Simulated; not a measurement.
BSiH$_{6}$F: several calculations on one system

**1. Relaxation**

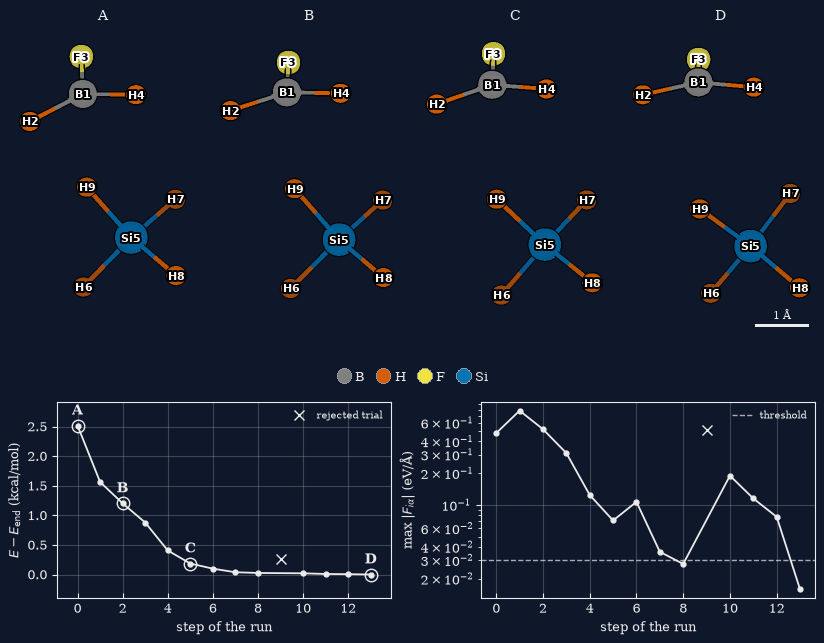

Frames of a relaxation of BSiH$_{6}$F, marked on the history of the run. The picture is a ball-and-stick view, seen from a free direction.

The run was meant to prepare an end point of a later path (reaction) calculation, from a guessed geometry; whether the relaxed structure still is that end point isn't judged here.

These are results of RKS r2SCAN/6-31G*, not measurements. Settings: no spin polarisation; force threshold 0.03 eV/Å; at most 50 steps.

Describe the path.

Answer. The energy falls by 2.52 kcal/mol in 12 accepted moves (13 points after the start). Largest force component: 0.48 eV/Å at the start, 0.016 eV/Å at the end. The line search rejected the trial step at point 9 of the run, counted from 0. The forces were under the threshold at step 8 (counted from 0), but the run went on from there. The atom that moves furthest after the best rigid fit is H2 (0.55 Å). By element the largest moves are H 0.55 Å, B 0.23 Å, Si 0.17 Å, F 0.10 Å. Near-neighbour distances that change, for instance: Si5–H9 1.478 → 1.492 Å, B1–H2 1.192 → 1.199 Å, B1–F3 1.333 → 1.327 Å. The run took 41 s on 1 thread of Arm Neoverse V2, with other jobs on the host, peak memory 0.14 GiB. From step 0 to 2: H2 moves most (0.27 Å), energy −1.31 kcal/mol. From step 2 to 5: H9 moves most (0.22 Å), energy −1.02 kcal/mol. From step 5 to 13: H9 moves most (0.22 Å), energy −0.19 kcal/mol.

```json
{"step": "0", "E − E(0), kcal/mol": "0.00", "largest force component, eV/Å": "0.4803", "note": ""}
{"step": "1", "E − E(0), kcal/mol": "-0.95", "largest force component, eV/Å": "0.7827", "note": ""}
{"step": "2", "E − E(0), kcal/mol": "-1.31", "largest force component, eV/Å": "0.5228", "note": ""}
{"step": "3", "E − E(0), kcal/mol": "-1.64", "largest force component, eV/Å": "0.3106", "note": ""}
{"step": "4", "E − E(0), kcal/mol": "-2.11", "largest force component, eV/Å": "0.1245", "note": ""}
{"step": "5", "E − E(0), kcal/mol": "-2.33", "largest force component, eV/Å": "0.0714", "note": ""}
{"step": "6", "E − E(0), kcal/mol": "-2.42", "largest force component, eV/Å": "0.1072", "note": ""}
{"step": "7", "E − E(0), kcal/mol": "-2.48", "largest force component, eV/Å": "0.0361", "note": ""}
{"step": "8", "E − E(0), kcal/mol": "-2.49", "largest force component, eV/Å": "0.0277", "note": ""}
{"step": "9", "E − E(0), kcal/mol": "-2.25", "largest force component, eV/Å": "0.5123", "note": "rejected"}
{"step": "10", "E − E(0), kcal/mol": "-2.50", "largest force component, eV/Å": "0.1897", "note": ""}
{"step": "11", "E − E(0), kcal/mol": "-2.51", "largest force component, eV/Å": "0.1154", "note": ""}
{"step": "12", "E − E(0), kcal/mol": "-2.51", "largest force component, eV/Å": "0.0773", "note": ""}
{"step": "13", "E − E(0), kcal/mol": "-2.52", "largest force component, eV/Å": "0.0159", "note": ""}
```

**2. Relaxation**

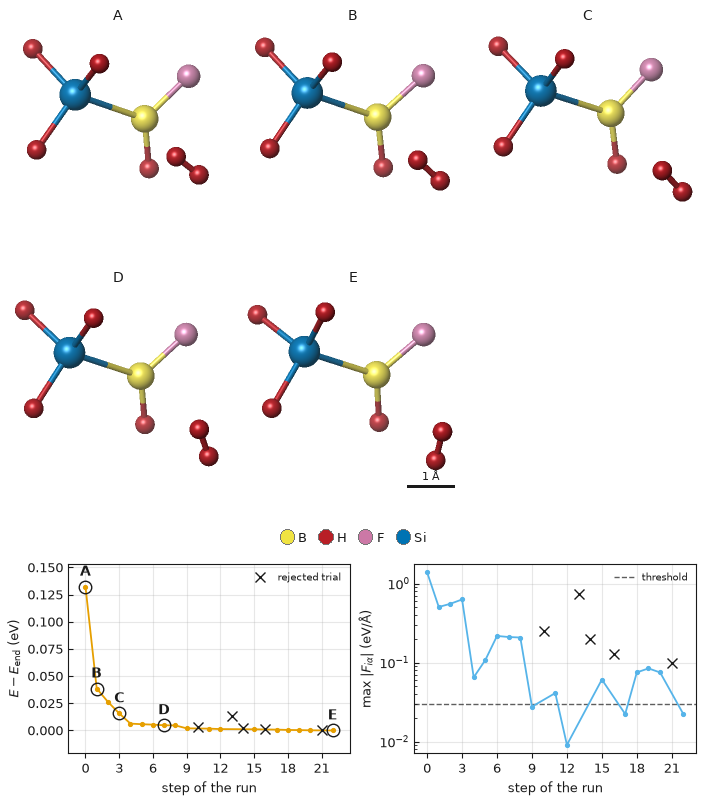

Frames of a relaxation of BSiH$_{6}$F, marked on the history of the run. Style: ball-and-stick. Shown from a free direction.

The run was meant to prepare an end point of a later path (reaction) calculation, from a guessed geometry; whether the relaxed structure still is that end point isn't judged here.

These are results of RKS r2SCAN/6-31G*, not measurements.

The input:
```yaml
crystal:
  periodic: [false, false, false]
  atoms:
    - { symbol: B, position_ang: [0.12502, 0.486806, -0.226665] }
    - { symbol: H, position_ang: [-0.403433, -0.479014, 1.897621] }
    - { symbol: F, position_ang: [1.289135, -0.129138, -0.439411] }
    - { symbol: H, position_ang: [-0.869738, -0.111615, -0.555887] }
    - { symbol: Si, position_ang: [0.152857, 2.329009, 0.494654] }
    - { symbol: H, position_ang: [1.065552, 2.431319, 1.677855] }
    - { symbol: H, position_ang: [0.664639, 3.283857, -0.538988] }
    - { symbol: H, position_ang: [-1.204341, 2.792021, 0.916102] }
    - { symbol: H, position_ang: [-0.196992, 0.185055, 2.03952] }
basis:
  gaussian: { orbitals: "6-31G*" }
hamiltonian:
  xc: r2scan
relax:
  f_tol: 0.03
  max_steps: 50
```

Run as
```bash
dft run input.yaml --threads 1 --pin off --max-ram 2048MiB --backend cpu --events-out ev --progress --plain --runs-dir out
```

What happens along the run?

Answer. Over 17 accepted moves (22 points after the start) the energy falls by 0.132 eV. Largest force component: 1.4 eV/Å at the start, 0.022 eV/Å at the end. The line search rejected the trial steps at points 10, 13, 14, 16, 21 of the run, counted from 0. The forces were under the threshold at step 9 (counted from 0), but the run went on from there. The largest move after the best rigid fit is that of H9, 0.77 Å. By element the largest moves are H 0.77 Å, Si 0.17 Å, B 0.16 Å, F 0.09 Å. Among the contacts that change: B1–Si5 1.979 → 2.039 Å, H2–H9 0.710 → 0.743 Å, Si5–H6 1.498 → 1.492 Å, B1–F3 1.334 → 1.329 Å. From step 0 to 1: H2 moves most (0.19 Å), energy −0.094 eV. From step 1 to 3: H9 moves most (0.39 Å), energy −0.023 eV. From step 3 to 7: F3 moves most (0.20 Å), energy −0.011 eV. From step 7 to 22: H atoms move most (0.19 Å), energy −0.005 eV.

```tsv
step	E − E(0), eV	largest force component, eV/Å	note
0	0.0000	1.3853	
1	-0.0937	0.5049	
2	-0.1060	0.5546	
3	-0.1165	0.6288	
4	-0.1260	0.0650	
5	-0.1265	0.1079	
6	-0.1269	0.2173	
7	-0.1275	0.2104	
8	-0.1276	0.2074	
9	-0.1303	0.0277	
10	-0.1291	0.2534	rejected
11	-0.1306	0.0411	
12	-0.1310	0.0091	
13	-0.1186	0.7285	rejected
14	-0.1304	0.1971	rejected
15	-0.1312	0.0609	
16	-0.1311	0.1293	rejected
17	-0.1315	0.0223	
18	-0.1318	0.0751	
19	-0.1319	0.0843	
20	-0.1321	0.0749	
21	-0.1321	0.0981	rejected
22	-0.1323	0.0222
```

Limits of the set-up: the start holds two separate molecules, 2.3 Å apart at their closest, whose relative position is a soft coordinate and is computed without a dispersion correction.

**3. Path**

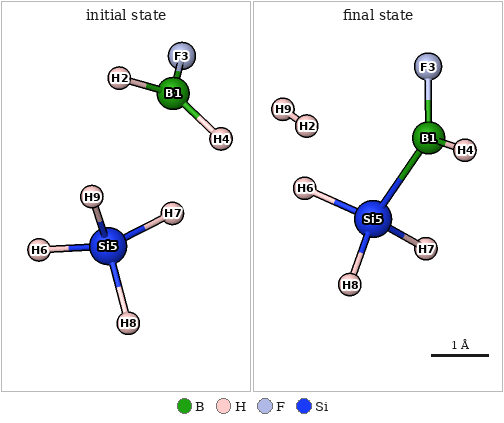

The two relaxed end points of a path for BSiH₆F, made up at the start of BH$_{2}$F and SiH4. Style: ball-and-stick. Shown from a free direction.

Theory: RKS r2SCAN/6-31G*.

Set-up: 7 movable images; climbing image; force threshold 0.05 eV/Å; iteration limit 60.

Start:
```xyz
9

B     0.0364   -0.6326   -0.1020
H    -0.0819   -1.3071    0.8827
F     1.2632   -0.3785   -0.5401
H    -0.8874   -0.2090   -0.7420
Si    0.0608    2.6719    1.1494
H     0.9243    3.2511    2.2110
H     0.7392    2.7699   -0.1679
H    -1.2417    3.3861    1.1065
H    -0.1901    1.2363    1.4671
```

End:
```xyz
9

B     0.3072    0.6372   -0.3610
H    -0.9210   -0.7523    1.9581
F     1.4775    0.0075   -0.3771
H    -0.6099    0.0813   -0.9104
Si    0.1868    2.4778    0.5076
H     1.1325    2.6276    1.6513
H     0.5457    3.5076   -0.5150
H    -1.1944    2.7793    0.9812
H    -0.3017   -0.5777    2.3300
```

Q: Predict the minimum-energy path and its barrier.

A: Forward barrier 1.01 eV, backward barrier 0.53 eV, with image 4 at the top; the reaction energy is +0.48 eV. Breaking: B1–H2 (1.20 → 1.31 at the top → 2.97 Å), Si5–H9 (1.49 → 2.06 at the top → 3.59 Å). Forming: B1–Si5 (3.53 → 2.09 at the top → 2.04 Å), H2–H9 (2.61 → 1.05 at the top → 0.74 Å). The band converged in 23 iterations, with a climbing image at the top. At the top, the vibrational analysis gives one imaginary mode (853i cm⁻¹), as a transition state must have.

Energies of the converged images:

| image | path (Å) | E (eV) |
| --- | --- | --- |
| 0 | 0.00 | 0.000 |
| 1 | 0.64 | 0.012 |
| 2 | 1.29 | 0.097 |
| 3 | 1.93 | 0.365 |
| 4 | 2.58 | 1.014 |
| 5 | 3.11 | 0.811 |
| 6 | 3.65 | 0.589 |
| 7 | 4.18 | 0.496 |
| 8 | 4.72 | 0.483 |

The geometry at the top of the path:

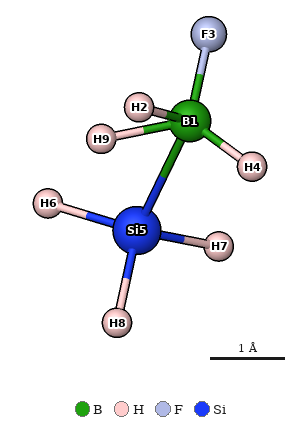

Limits of the set-up: the start holds two separate molecules, 2.5 Å apart at their closest, whose relative position is a soft coordinate and is computed without a dispersion correction.
